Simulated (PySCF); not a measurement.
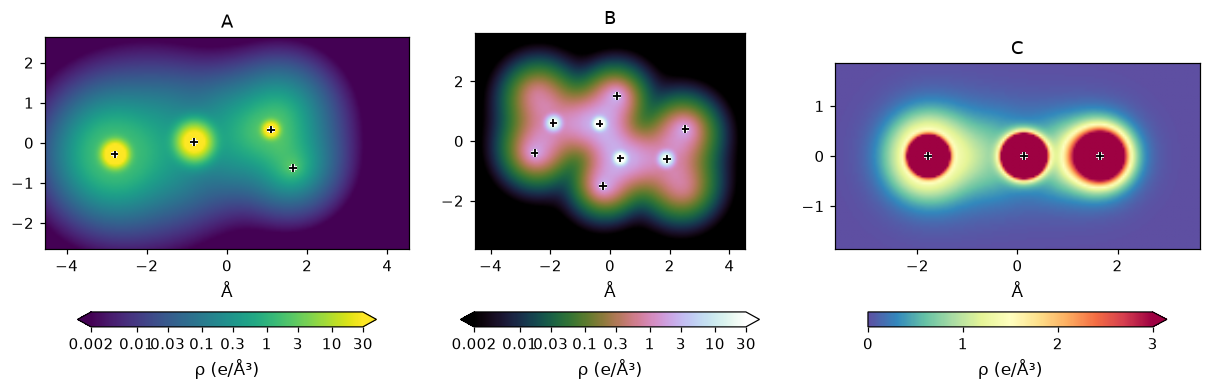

The total electron density of 3 systems, each on a plane through atoms (crosses mark nuclei in the plane).

Method: Gaussian-basis quantum chemistry of an isolated molecule with PySCF, energy and nuclear gradient, functional PBE0 in PySCF 2.14.0.

System 1: CH3AlS (SMILES [CH3][Al+][S-]), the plane of atoms Al2, C1 and H6. Geometry: B3LYP-D4/def2-SVP.

```yaml
atoms:
  - { symbol: C, position_ang: [-1.0629, -0.6051, 0.9539] }
  - { symbol: Al, position_ang: [0.2984, 0.6804, 0.4274] }
  - { symbol: S, position_ang: [1.7034, 2.0117, -0.1177] }
  - { symbol: H, position_ang: [-2.0612, -0.2657, 0.6336] }
  - { symbol: H, position_ang: [-1.0758, -0.7315, 2.0485] }
  - { symbol: H, position_ang: [-0.8684, -1.5878, 0.4948] }
```

System 2: OSSi (SMILES O=[Si]=S), a plane that holds the molecular axis. Geometry: PBE0-D4/def2-SVP.

```xyz
3

O     0.4348    0.0963    0.4471
S    -0.5203    3.2906   -0.4059
Si    0.0128    1.5074    0.0700
```

System 3: C2H6B2 (SMILES B/C=C/B), the plane of atoms C1, C2 and H8. Geometry: PBE0-D4/def2-SVP.

```xyz
10

C     1.0274    1.5245   -0.9538
C     1.0349    2.6280   -1.7484
B     0.0282    1.3682    0.2245
B     1.8520    2.6841   -3.0677
H    -0.5236    2.3520    0.6624
H    -0.2258    0.2844    0.6958
H     1.6994    0.7016   -1.2358
H     0.3641    3.4515   -1.4656
H     1.5973    3.4887   -3.9331
H     2.7476    1.8886   -3.2391
```

Which map belongs to which system?

Answer. Panel A is system 1, CH3AlS: the plane holds C, Al, S and H. C–Al (1.94 Å): ρ at the midpoint is about 0.72 e/Å³. Panel B is system 3, C2H6B2: the plane holds C, B and H. C–C (1.36 Å): ρ is about 2.3 e/Å³ halfway. Panel C is system 2, OSSi: the plane holds O, S and Si. Si–O (1.52 Å): the density is about 1.5 e/Å³ at the midpoint.

Run times: 3 timed runs behind this (inputs of 3 to 10 atoms) took 8.7 to 28 s of wall time each, on 2 threads of Intel Xeon Platinum 8259CL (Skylake/Cascade Lake) or Intel Xeon at 2.7 GHz. The hosts were shared with other jobs.
